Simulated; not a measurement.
**C$_{3}$H$_{10}$AlN: density, localisation and related maps**

```xyz
15

C    -0.2673    1.4500    1.3109
C     0.6855    0.2675    1.5568
Al    0.6725   -1.2349    0.2678
C    -0.1188   -1.1342   -1.5537
N    -0.6435    0.1902   -1.9146
H    -0.1678    1.8435    0.2787
H    -0.0918    2.2930    2.0136
H    -1.3300    1.1503    1.4369
H     1.7452    0.6240    1.5507
H     0.5578   -0.1460    2.5838
H     1.4174   -2.6092    0.6594
H    -0.8000   -2.0087   -1.7459
H     0.7682   -1.3559   -2.1993
H    -0.9920    0.1986   -2.8836
H    -1.4576    0.4211   -1.3321
```

Theory: RKS PBE/def2-SVP.

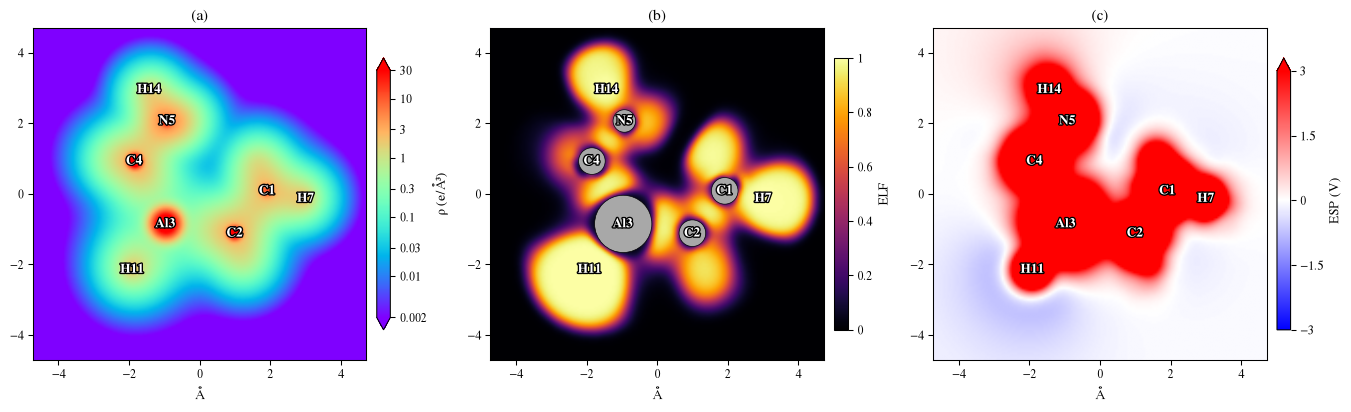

Figure 1. (a) total electron density; (b) ELF; (c) electrostatic potential on the plane of atoms C4, Al3 and H11. Grey discs cover the atomic cores in the ELF map.

### What do the fields say about this system?

The section cuts through C, Al, N and H sites. C–N (1.47 Å): ρ at the midpoint is about 1.8 e/Å³; the ELF peaks at about 0.90 between the atoms (localised, covalent bonding). C–C (1.54 Å): ρ at the midpoint is about 1.6 e/Å³; the ELF peaks at about 0.95 between the atoms: a shared electron pair. C–Al (1.98 Å): the density is about 0.69 e/Å³ at the midpoint; the ELF peaks at about 0.95 between the atoms (a shared but strongly polarised pair). N–H (1.03 Å): ρ is about 2.7 e/Å³ halfway; the ELF climbs to about 1 towards the hydrogen, as it does in any bond to H: a covalent bond by its length. C–H (1.11 Å): the density is about 1.8 e/Å³ at the midpoint; the ELF climbs to about 1 towards the hydrogen; a covalent bond by its length. In this plane, outside the dense part of the molecule, the potential is most negative (−0.7 V) near H11.

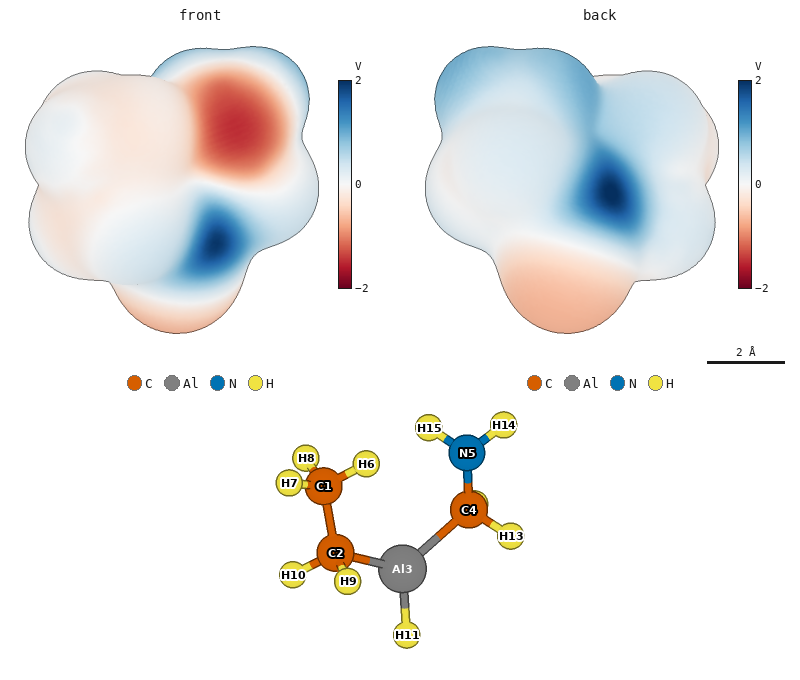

Figure 2. The electrostatic potential painted on the density surface at 0.001 e/bohr³, seen from the front and from behind; the colour scale runs from red (negative) to blue (positive). The bare structure is drawn below in the same view.

### Describe the electrostatic potential map.

The most negative region (about −1.4 V) lies over N5, the most positive (about +1.9 V) over Al3. N5 is a likely acceptor of a hydrogen bond.

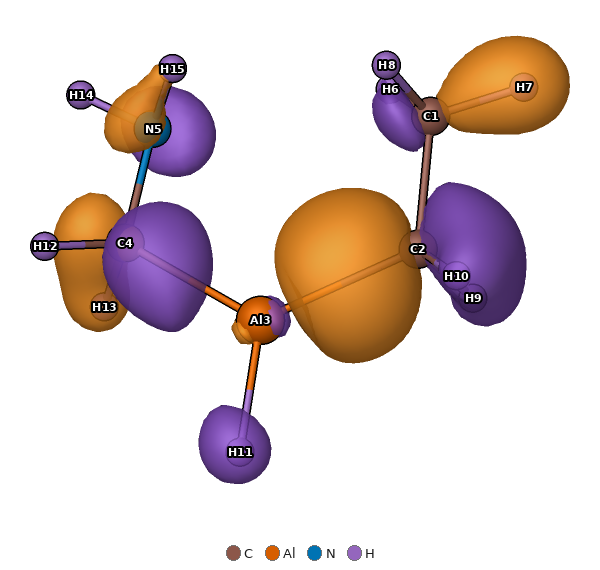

Figure 3. The HOMO−1 at ±0.15 Å⁻³ᐟ² (orange and purple are the two phases), seen at an oblique angle.

### What is the character of this orbital?

Its weight (Hirshfeld) is mainly on C2 (about 35 %), Al3 (about 15 %), C4 (about 10 %), C1 (about 5 %) and N5 (about 5 %). Its energy is −5.97 eV.

The PBE/def2-SVP relaxation behind this (15 atoms in its input) took 29 s on 2 threads of Intel Xeon 6975P-C (Granite Rapids), with a peak memory of 0.17 GiB. The command was `dft run input.yaml --threads 2 --pin off --max-ram 3072MiB --backend cpu --events-out ev --progress --plain --runs-dir out`. The host was shared with other jobs. The program was a development build.
